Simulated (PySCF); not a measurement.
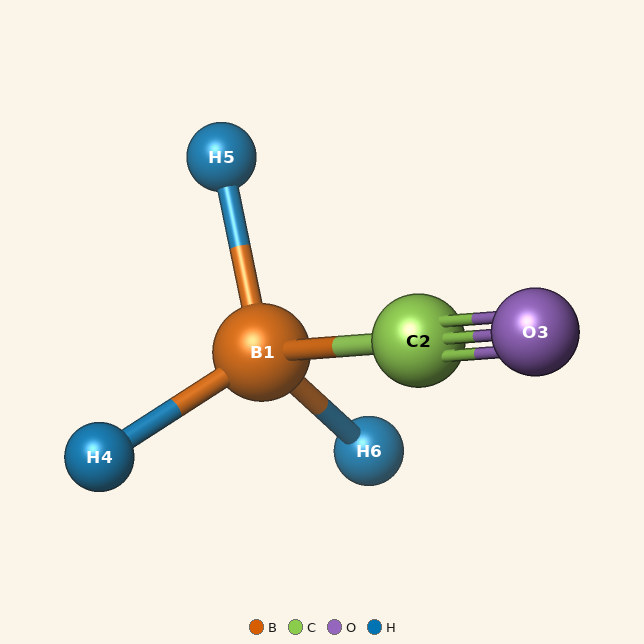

The geometry was computed by an optimisation with PBE0-D3(BJ)/def2-SVP. No frequency run is at hand to confirm it as a minimum. Method: TDDFT PBE0/def2-SVPD, vertical, gas phase, core orbitals frozen in the response (PySCF 2.14.0), and the same with a continuum solvent (IEF-PCM, Bondi radii x 1.2, gas-phase geometry).

How do dipole (D), HOMO–LUMO gap (eV), lowest singlet (eV) change in tetrahydrofuran (ε = 7.4), water (ε = 78.4)?

```tsv
medium	dipole (D)	HOMO–LUMO gap (eV)	lowest singlet (eV)
gas phase	1.31	8.05	6.26
tetrahydrofuran	1.67	8.17	6.38
water	1.75	8.20	6.41
```

Timing: 3 timed runs behind this (TDDFT PBE0/def2-SVPD; inputs of 6 atoms) took 2.9 to 3.4 s of wall time each, on one thread (processor not recorded).
